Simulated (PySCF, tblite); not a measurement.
# CH5BO: Lewis adducts, part 2 of 4

tblite 0.8.0 and PySCF 2.14.0. Atoms count from 0. Earlier steps stand in the parts before.

### Step 11. Geometry optimisation with GFN2-xTB

This step treats CH₆BO−, `[BH3-]OC`.

The job: settings as JSON, then the geometry in Å.

```
{"job": {"kind": "relax", "xc": "GFN2-xTB", "basis": "xTB"}, "charge": -1, "multiplicity": 1}
B      1.338600    -0.140600     0.276900
O      0.137700     0.455700     0.543100
C     -1.021500     0.158400    -0.132400
H      1.392200    -0.931800    -0.639400
H      2.270900     0.182500     0.964900
H     -1.424300     1.090200    -0.606300
H     -0.874700    -0.586200    -0.930100
H     -1.786100    -0.191300     0.577300
H      1.593200     0.856800    -0.366100
```

The log of the run:

```text
step      E/eV     max force
  0    -289.15273    6.874
  1    -290.11682    3.258
  2    -290.82918    1.819
  3    -291.12815    1.466
  4    -291.22815    1.252
  5    -291.32243    0.503
  6    -291.34101    0.326
  7    -291.34836    0.244
  8    -291.35370    0.207
  9    -291.35638    0.135
 10    -291.35806    0.118
 11    -291.35961    0.123
 12    -291.36121    0.132
 13    -291.36295    0.133
 14    -291.36499    0.154
 15    -291.36733    0.169
 16    -291.37011    0.173
 17    -291.37342    0.177
 18    -291.37712    0.203
 19    -291.38161    0.237
 20    -291.38735    0.305
 21    -291.39336    0.295
 22    -291.39815    0.186
 23    -291.40068    0.125
 24    -291.40175    0.102
 25    -291.40264    0.117
 26    -291.40354    0.109
 27    -291.40449    0.100
 28    -291.40561    0.094
 29    -291.40685    0.108
 30    -291.40819    0.121
 31    -291.40980    0.109
 32    -291.41140    0.121
 33    -291.41275    0.105
 34    -291.41357    0.070
 35    -291.41388    0.049
 36    -291.41402    0.038
 37    -291.41417    0.040
 38    -291.41434    0.057
 39    -291.41449    0.049
 40    -291.41459    0.026
 41    -291.41465    0.026
 42    -291.41473    0.039
 43    -291.41486    0.065
 44    -291.41509    0.081
 45    -291.41544    0.072
 46    -291.41589    0.064
 47    -291.41642    0.073
 48    -291.41704    0.083
 49    -291.41758    0.082
 50    -291.41792    0.047
 51    -291.41805    0.026
 52    -291.41810    0.020
 53    -291.41813    0.016
 54    -291.41816    0.012
 55    -291.41817    0.008
```

Along the way: (not every step is listed)

```
step  energy from step 0 (eV)  largest force (eV/Å)
   0                   0.0000                6.8742
   1                  -0.9641                3.2584
   2                  -1.6764                1.8189
   3                  -1.9754                1.4656
   4                  -2.0754                1.2515
   5                  -2.1697                0.5028
   6                  -2.1883                0.3262
   7                  -2.1956                0.2443
   8                  -2.2010                0.2068
  12                  -2.2085                0.1318
  16                  -2.2174                0.1730
  20                  -2.2346                0.3047
  24                  -2.2490                0.1023
  28                  -2.2529                0.0936
  32                  -2.2587                0.1205
  36                  -2.2613                0.0382
  40                  -2.2619                0.0262
  44                  -2.2624                0.0812
  48                  -2.2643                0.0833
  50                  -2.2652                0.0467
  51                  -2.2653                0.0263
  52                  -2.2654                0.0204
  53                  -2.2654                0.0163
  54                  -2.2654                0.0116
  55                  -2.2654                0.0083
```

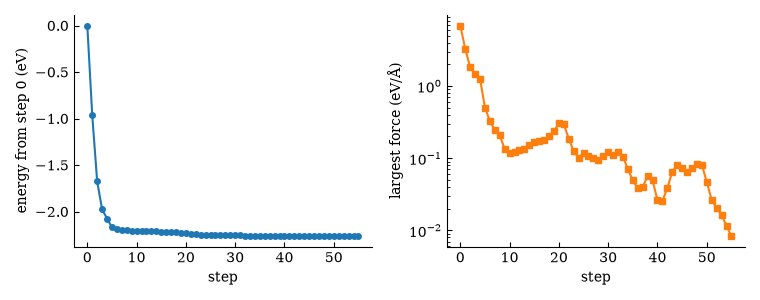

Energy and largest force along the relaxation.

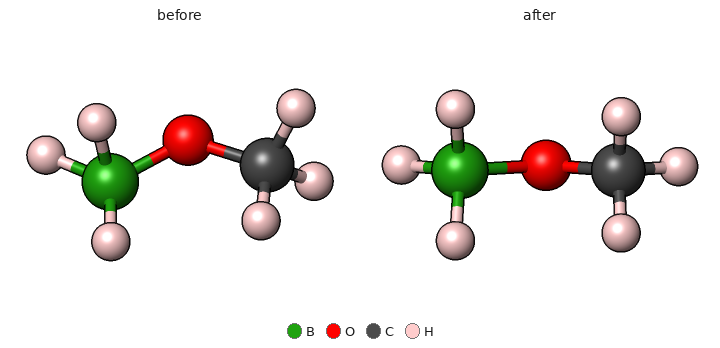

The geometry before (left) and after (right).

Close pairs (by a distance rule), those that changed most:

```csv
bond,before (Å),after (Å),change (Å)
B0–O1,1.367,1.521,+0.154
B0–H3,1.212,1.235,+0.024
B0–H8,1.214,1.235,+0.021
O1–C2,1.374,1.363,-0.011
C2–H6,1.101,1.111,+0.010
C2–H5,1.120,1.111,-0.009
B0–H4,1.203,1.212,+0.009
C2–H7,1.100,1.106,+0.005
```

The next job starts from the end point, and lists it.

### Step 12. Vibrational analysis with GFN2-xTB

The job: settings as JSON, then the geometry in Å.

```
{"job": {"kind": "ir", "xc": "GFN2-xTB", "basis": "xTB"}, "charge": -1, "multiplicity": 1}
B      1.385218     0.092393     0.125728
O      0.024749     0.068519     0.805862
C     -1.014188     0.102129    -0.076015
H      1.502900    -0.885160    -0.620494
H      2.215049     0.058798     1.008366
H     -1.010997     1.014636    -0.709811
H     -1.010170    -0.759826    -0.776741
H     -1.971266     0.080987     0.476886
H      1.504757     1.121249    -0.545986
```

The log of the run:

```text
mode    cm-1     km/mol
  1     184.5      0.61
  2     211.4      0.50
  3     349.0     11.51
  4     693.0     69.81
  5     931.0     64.92
  6     938.6    120.73
  7    1097.7    290.77
  8    1153.7      9.67
  9    1178.0    206.32
 10    1194.4    157.96
 11    1241.9    155.82
 12    1261.0    139.56
 13    1426.8     45.53
 14    1494.0      7.61
 15    1532.7      3.05
 16    1978.2    705.51
 17    2072.8    458.39
 18    2256.6    405.41
 19    2671.9    211.68
 20    2729.2    204.89
 21    2800.6    205.95
ZPE 175.834  H(298)-E 190.545  G(298)-E 108.327 kJ/mol  S 275.76 J/(mol K)
```

Which atoms move in the most intense modes:

| cm⁻¹ | km/mol | atoms |
| --- | --- | --- |
| 1098 | 290.8 | C2 42 %, O1 39 % |
| 1178 | 206.3 | H3 19 %, H8 19 %, H7 15 %, H4 13 % |
| 1978 | 705.5 | H3 49 %, H8 43 % |
| 2073 | 458.4 | H8 47 %, H3 41 % |
| 2257 | 405.4 | H4 86 % |
| 2672 | 211.7 | H5 47 %, H6 45 % |
| 2729 | 204.9 | H6 41 %, H5 38 %, H7 15 % |
| 2801 | 205.9 | H7 79 % |

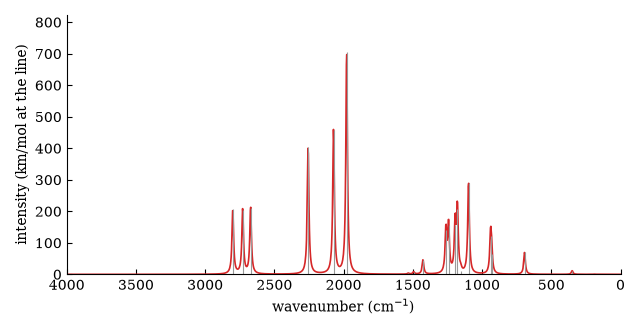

The infrared spectrum from these modes, unscaled. Lines are broadened to a width of 14 cm⁻¹ (Lorentzian).

### Step 13. Relaxing the molecule at PBE0-D3(BJ)/ma-def2-SVP

This step treats CH6BO−, `[BH3-]OC`.

The job, as its differences from that of step 12:

```diff
@@ -1,2 +1,2 @@
-{"job": {"kind": "ir", "xc": "GFN2-xTB", "basis": "xTB"}, "charge": -1, "multiplicity": 1}
+{"job": {"xc": "PBE0", "basis": "ma-def2-SVP", "d3": "d3bj", "grid": 1, "kind": "geom"}, "charge": -1, "multiplicity": 1}
 B      1.385218     0.092393     0.125728
```

The log of the run:

```text
step   0  E = -141.54749123  max force = 0.017929
step   1  E = -141.54886571  max force = 0.007451
step   2  E = -141.54900230  max force = 0.001802
step   3  E = -141.54901571  max force = 0.000246
optimisation converged
```

Run time: 4.6 s. Hardware: 1 thread of Arm Neoverse V2, shared host.

The steps of the relaxation:

```csv
step,energy from step 0 (eV),largest force component (eV/Å)
0,0.0000,0.9219
1,-0.0374,0.3831
2,-0.0411,0.0927
3,-0.0415,0.0126
```

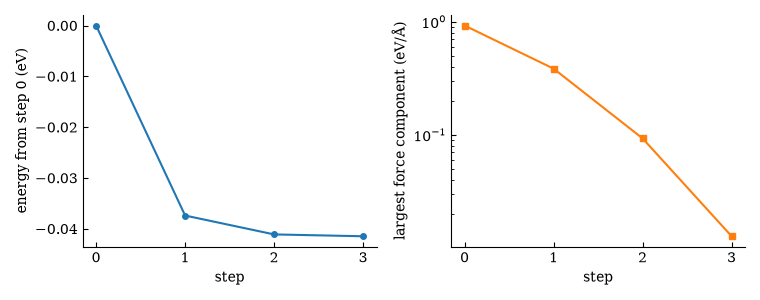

Energy and largest force along the relaxation.

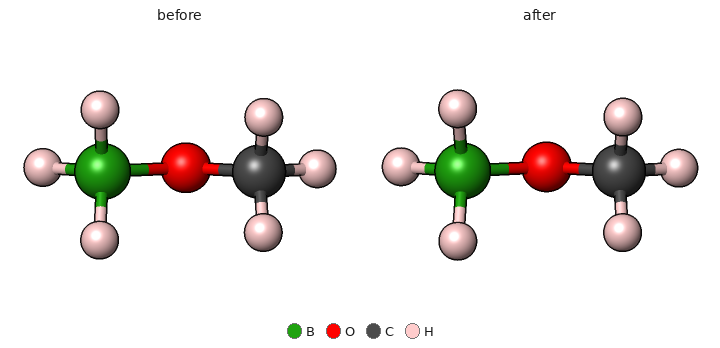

Before and after, at one scale.

Close pairs (by a distance rule), those that changed most:

```csv
bond,before (Å),after (Å),change (Å)
B0–H4,1.212,1.247,+0.035
B0–H8,1.235,1.264,+0.030
B0–H3,1.235,1.264,+0.029
B0–O1,1.521,1.492,-0.029
C2–H6,1.111,1.118,+0.007
C2–H5,1.111,1.118,+0.007
C2–H7,1.106,1.112,+0.006
O1–C2,1.363,1.365,+0.002
```

The final coordinates are the input of the step that follows.

| at the end point | value |
| --- | --- |
| point group (found at 0.08 Å tolerance) | Cs |
| rotational constants (GHz, main isotopes) | 37.037, 9.609, 8.590 |

### Step 14. Harmonic vibrations (CH₆BO−): PBE0-D3(BJ)/ma-def2-SVP

The job: settings as JSON, then the geometry in Å.

```
{"job": {"xc": "PBE0", "basis": "ma-def2-SVP", "d3": "d3bj", "grid": 2, "kind": "hessian"}, "charge": -1, "multiplicity": 1}
B      1.369065     0.088564     0.179970
O      0.007563     0.078541     0.791155
C     -1.017080     0.108202    -0.110637
H      1.517718    -0.911066    -0.579946
H      2.223415     0.055858     1.088276
H     -1.000414     1.019465    -0.758672
H     -1.003679    -0.761705    -0.813219
H     -1.998119     0.094062     0.411811
H      1.530141     1.130494    -0.518040
```

The log of the run:

```text
coarse grid: 6984 points
cycle   1  E = -141.4068464328  dE =  1.871e-02  |g| = 6.544e-01  |ddm| = 2.648e+00
cycle   2  E = -141.1825280939  dE =  2.243e-01  |g| = 1.232e+00  |ddm| = 2.566e+00
cycle   3  E = -141.5206973541  dE = -3.382e-01  |g| = 8.874e-02  |ddm| = 1.765e+00
cycle   4  E = -141.5222504991  dE = -1.553e-03  |g| = 4.321e-02  |ddm| = 1.445e-01
cycle   5  E = -141.5228224026  dE = -5.719e-04  |g| = 3.900e-03  |ddm| = 5.252e-02
cycle   6  E = -141.5228258066  dE = -3.404e-06  |g| = 1.069e-03  |ddm| = 5.252e-03
final grid: 65856 points
cycle   7  E = -141.5490026659  dE = -1.450e-05  |g| = 7.407e-03  |ddm| = 3.190e-02
cycle   8  E = -141.5489939118  dE =  8.754e-06  |g| = 1.012e-02  |ddm| = 1.221e-02
cycle   9  E = -141.5490138371  dE = -1.993e-05  |g| = 1.063e-03  |ddm| = 7.629e-03
cycle  10  E = -141.5490141068  dE = -2.696e-07  |g| = 9.545e-05  |ddm| = 1.168e-03
cycle  11  E = -141.5490141087  dE = -1.977e-09  |g| = 3.340e-05  |ddm| = 1.413e-04
cycle  12  E = -141.5490141090  dE = -3.072e-10  |g| = 8.079e-06  |ddm| = 6.142e-05
cycle  13  E = -141.5490141091  dE = -2.410e-11  |g| = 8.440e-07  |ddm| = 1.320e-05
converged SCF energy = -141.5490141091

mode    cm-1
  1     184.4
  2     224.0
  3     353.0
  4     834.2
  5     943.3
  6     951.1
  7    1124.6
  8    1135.8
  9    1157.9
 10    1173.6
 11    1199.2
 12    1230.5
 13    1434.1
 14    1448.6
 15    1473.8
 16    2163.6
 17    2186.1
 18    2299.6
 19    2885.0
 20    2909.3
 21    2985.1
ZPE 181.214  H(298)-E 195.751  G(298)-E 113.848 kJ/mol  S 274.71 J/(mol K)
```

Run time: 41 s. Hardware: 1 thread of Arm Neoverse V2, shared host; peak memory 1.2 GiB.

Zero-point energy 181.21 kJ/mol (xTB gave 175.83).

### Step 15. Single point (CH₆BO−): wB97X-D3(BJ)/ma-def2-TZVP

Geometry: PBE0-D3(BJ)/ma-def2-SVP.

The job, as its differences from that of step 14:

```diff
@@ -1,2 +1,2 @@
-{"job": {"xc": "PBE0", "basis": "ma-def2-SVP", "d3": "d3bj", "grid": 2, "kind": "hessian"}, "charge": -1, "multiplicity": 1}
+{"job": {"kind": "sp", "xc": "wB97X", "basis": "ma-def2-TZVP", "d3": "d3bj", "grid": 2}, "charge": -1, "multiplicity": 1}
 B      1.369065     0.088564     0.179970
```

The log of the run:

```text
coarse grid: 6984 points
cycle   1  E = -141.8376228349  dE =  6.879e-02  |g| = 6.858e-01  |ddm| = 1.823e+00
cycle   2  E = -141.8205479703  dE =  1.707e-02  |g| = 8.387e-01  |ddm| = 1.166e+00
cycle   3  E = -141.9436832038  dE = -1.231e-01  |g| = 4.429e-02  |ddm| = 5.735e-01
cycle   4  E = -141.9442023590  dE = -5.192e-04  |g| = 1.663e-02  |ddm| = 7.147e-02
cycle   5  E = -141.9442864866  dE = -8.413e-05  |g| = 3.373e-03  |ddm| = 2.464e-02
cycle   6  E = -141.9442904095  dE = -3.923e-06  |g| = 7.970e-04  |ddm| = 9.598e-03
final grid: 65856 points
cycle   7  E = -141.9405834750  dE = -2.898e-05  |g| = 3.894e-03  |ddm| = 2.910e-02
cycle   8  E = -141.9405836431  dE = -1.681e-07  |g| = 3.809e-03  |ddm| = 4.859e-03
cycle   9  E = -141.9405858945  dE = -2.251e-06  |g| = 4.315e-04  |ddm| = 1.983e-03
cycle  10  E = -141.9405859342  dE = -3.968e-08  |g| = 1.196e-04  |ddm| = 4.982e-04
cycle  11  E = -141.9405859395  dE = -5.228e-09  |g| = 2.227e-05  |ddm| = 2.358e-04
converged SCF energy = -141.9405859395
```

Wall time 2.2 s (1 thread of Arm Neoverse V2, shared host); peak memory 0.58 GiB.

### Step 16. Geometry optimisation with GFN2-xTB

This step treats CH₅BFO−, `CO[BH2-]F`.

The job: settings as JSON, then the geometry in Å.

```
{"job": {"kind": "relax", "xc": "GFN2-xTB", "basis": "xTB"}, "charge": -1, "multiplicity": 1}
B      1.338600    -0.140600     0.276900
O      0.137700     0.455700     0.543100
C     -1.021500     0.158400    -0.132400
H      1.392200    -0.931800    -0.639400
H      2.270900     0.182500     0.964900
H     -1.424300     1.090200    -0.606300
H     -0.874700    -0.586200    -0.930100
H     -1.786100    -0.191300     0.577300
F      1.649700     1.071900    -0.505600
```

The log of the run:

```text
step      E/eV     max force
  0    -406.34120    6.329
  1    -407.24463    3.220
  2    -407.91283    1.967
  3    -408.13899    1.139
  4    -408.19152    0.881
  5    -408.24358    0.361
  6    -408.25345    0.290
  7    -408.25838    0.229
  8    -408.26115    0.143
  9    -408.26327    0.146
 10    -408.26473    0.113
 11    -408.26575    0.131
 12    -408.26665    0.107
 13    -408.26753    0.108
 14    -408.26859    0.129
 15    -408.26992    0.125
 16    -408.27140    0.107
 17    -408.27298    0.123
 18    -408.27505    0.201
 19    -408.27811    0.264
 20    -408.28216    0.254
 21    -408.28638    0.202
 22    -408.28928    0.152
 23    -408.29060    0.115
 24    -408.29145    0.105
 25    -408.29210    0.076
 26    -408.29258    0.069
 27    -408.29299    0.060
 28    -408.29346    0.075
 29    -408.29413    0.079
 30    -408.29494    0.085
 31    -408.29587    0.108
 32    -408.29682    0.117
 33    -408.29758    0.082
 34    -408.29800    0.050
 35    -408.29820    0.037
 36    -408.29839    0.051
 37    -408.29860    0.059
 38    -408.29877    0.041
 39    -408.29889    0.035
 40    -408.29898    0.029
 41    -408.29910    0.043
 42    -408.29927    0.051
 43    -408.29949    0.046
 44    -408.29979    0.059
 45    -408.30022    0.066
 46    -408.30096    0.110
 47    -408.30205    0.152
 48    -408.30325    0.139
 49    -408.30388    0.067
 50    -408.30404    0.023
 51    -408.30412    0.025
 52    -408.30414    0.020
 53    -408.30416    0.010
 54    -408.30417    0.010
 55    -408.30418    0.007
```

The steps of the relaxation: (not every step is listed)

```
step  energy from step 0 (eV)  largest force (eV/Å)
   0                   0.0000                6.3292
   1                  -0.9034                3.2204
   2                  -1.5716                1.9667
   3                  -1.7978                1.1391
   4                  -1.8503                0.8813
   5                  -1.9024                0.3605
   6                  -1.9122                0.2900
   7                  -1.9172                0.2291
   8                  -1.9199                0.1428
  12                  -1.9255                0.1073
  16                  -1.9302                0.1071
  20                  -1.9410                0.2537
  24                  -1.9502                0.1055
  28                  -1.9523                0.0750
  32                  -1.9556                0.1169
  36                  -1.9572                0.0514
  40                  -1.9578                0.0285
  44                  -1.9586                0.0592
  48                  -1.9620                0.1392
  50                  -1.9628                0.0232
  51                  -1.9629                0.0253
  52                  -1.9629                0.0202
  53                  -1.9630                0.0100
  54                  -1.9630                0.0100
  55                  -1.9630                0.0068
```

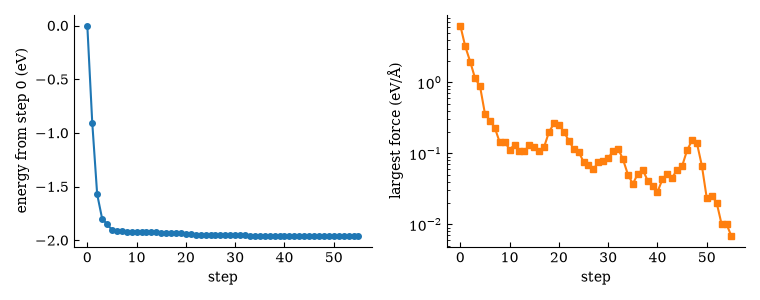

Energy and largest force along the relaxation.

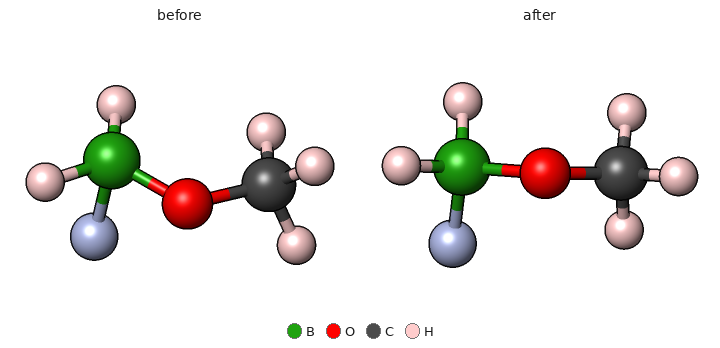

The geometry before (left) and after (right).

Close pairs (by a distance rule), those that changed most:

| bond | before (Å) | after (Å) | change (Å) |
| --- | --- | --- | --- |
| B0–O1 | 1.367 | 1.491 | +0.124 |
| B0–F8 | 1.476 | 1.445 | -0.031 |
| B0–H3 | 1.212 | 1.234 | +0.022 |
| C2–H5 | 1.120 | 1.104 | -0.017 |
| B0–H4 | 1.203 | 1.212 | +0.009 |
| C2–H6 | 1.101 | 1.108 | +0.007 |
| C2–H7 | 1.100 | 1.102 | +0.002 |
| O1–C2 | 1.374 | 1.375 | +0.001 |

The next job starts from the end point, and lists it.

### Step 17. Vibrational analysis with GFN2-xTB

The job: settings as JSON, then the geometry in Å.

```
{"job": {"kind": "ir", "xc": "GFN2-xTB", "basis": "xTB"}, "charge": -1, "multiplicity": 1}
B      1.383831     0.088077     0.130136
O      0.044528     0.094643     0.786404
C     -1.017659     0.104255    -0.086785
H      1.485224    -0.848718    -0.666955
H      2.214383     0.050864     1.012309
H     -1.028160     1.002899    -0.727258
H     -1.008790    -0.772945    -0.763001
H     -1.956616     0.084006     0.489892
F      1.565752     1.305757    -0.626400
```

The log of the run:

```text
mode    cm-1     km/mol
  1     122.8      3.48
  2     148.2      1.52
  3     303.0      6.51
  4     446.0      2.04
  5     729.1    131.57
  6     772.4    107.33
  7     912.3    126.67
  8    1002.9     23.25
  9    1085.4    295.37
 10    1135.4    247.84
 11    1152.0      9.13
 12    1188.0     66.62
 13    1220.5    185.78
 14    1419.8     27.31
 15    1494.4      5.62
 16    1524.2      0.92
 17    2052.0    556.30
 18    2263.3    440.55
 19    2740.0    174.00
 20    2800.4    154.17
 21    2843.5    155.20
ZPE 163.624  H(298)-E 179.885  G(298)-E 90.823 kJ/mol  S 298.71 J/(mol K)
```

The strongest bands and the atoms that carry them (share of the mass-weighted mode):

```csv
cm⁻¹,km/mol,atoms
1085,295.4,"C2 37 %, O1 35 %, H3 13 %"
1135,247.8,"H3 38 %, H4 26 %, B0 11 %"
1220,185.8,"H3 44 %, H4 43 %"
2052,556.3,H3 90 %
2263,440.6,H4 90 %
2740,174.0,"H6 80 %, H5 11 %"
2800,154.2,"H5 59 %, H7 27 %"
2844,155.2,"H7 67 %, H5 24 %"
```

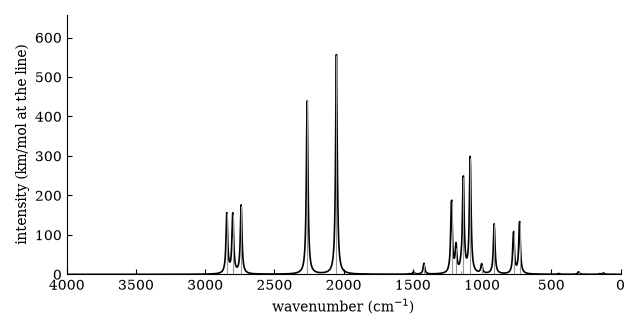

The infrared spectrum from these modes, unscaled. Lines are broadened to a width of 14 cm⁻¹ (Lorentzian).

### Step 18. Geometry optimisation at PBE0-D3(BJ)/ma-def2-SVP

This step treats CH5BFO−, `CO[BH2-]F`.

The job, as its differences from that of step 17:

```diff
@@ -1,2 +1,2 @@
-{"job": {"kind": "ir", "xc": "GFN2-xTB", "basis": "xTB"}, "charge": -1, "multiplicity": 1}
+{"job": {"xc": "PBE0", "basis": "ma-def2-SVP", "d3": "d3bj", "grid": 1, "kind": "geom"}, "charge": -1, "multiplicity": 1}
 B      1.383831     0.088077     0.130136
```

The log of the run:

```text
step   0  E = -240.70386905  max force = 0.013038
step   1  E = -240.70518949  max force = 0.005967
step   2  E = -240.70528628  max force = 0.001299
step   3  E = -240.70530696  max force = 0.001213
step   4  E = -240.70528717  max force = 0.001346
step   5  E = -240.70530666  max force = 0.000400
step   6  E = -240.70531890  max force = 0.000194
optimisation converged
```

It took 12 s on 1 thread of Arm Neoverse V2, shared host.

Step by step:

```
step  energy from step 0 (eV)  largest force component (eV/Å)
   0                   0.0000                          0.6704
   1                  -0.0359                          0.3068
   2                  -0.0386                          0.0668
   3                  -0.0391                          0.0624
   4                  -0.0386                          0.0692
   5                  -0.0391                          0.0206
   6                  -0.0395                          0.0100
```

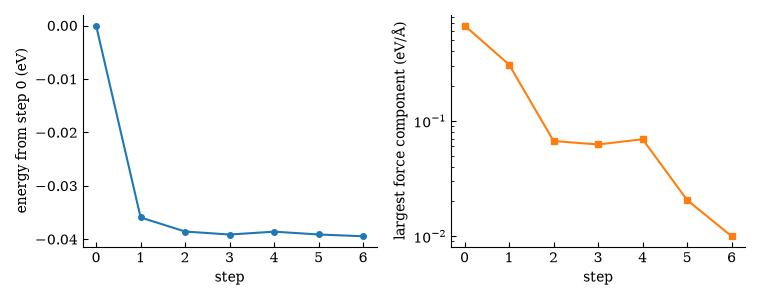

Energy and largest force along the relaxation.

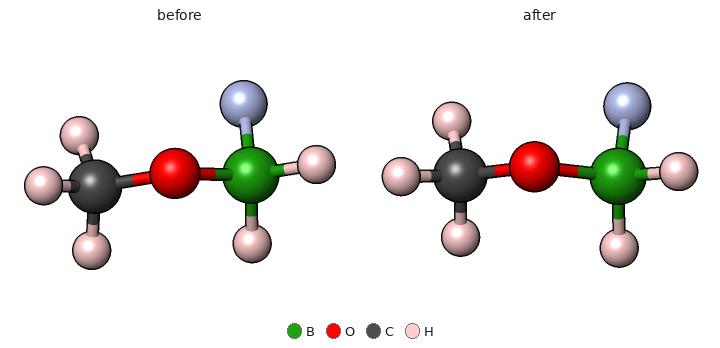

The geometry before (left) and after (right).

Close pairs (by a distance rule), those that changed most:

| bond | before (Å) | after (Å) | change (Å) |
| --- | --- | --- | --- |
| B0–H4 | 1.212 | 1.249 | +0.037 |
| B0–H3 | 1.234 | 1.266 | +0.032 |
| B0–O1 | 1.491 | 1.470 | -0.021 |
| B0–F8 | 1.445 | 1.459 | +0.014 |
| C2–H5 | 1.104 | 1.113 | +0.009 |
| C2–H6 | 1.108 | 1.116 | +0.008 |
| C2–H7 | 1.102 | 1.110 | +0.008 |
| O1–C2 | 1.375 | 1.375 | -0.000 |

The next job starts from the end point, and lists it.

```
                         at the end point                 value
  point group (found at 0.08 Å tolerance)                    C1
rotational constants (GHz, main isotopes)  16.599, 5.277, 4.493
```

(Continued in part 3 of 4.)
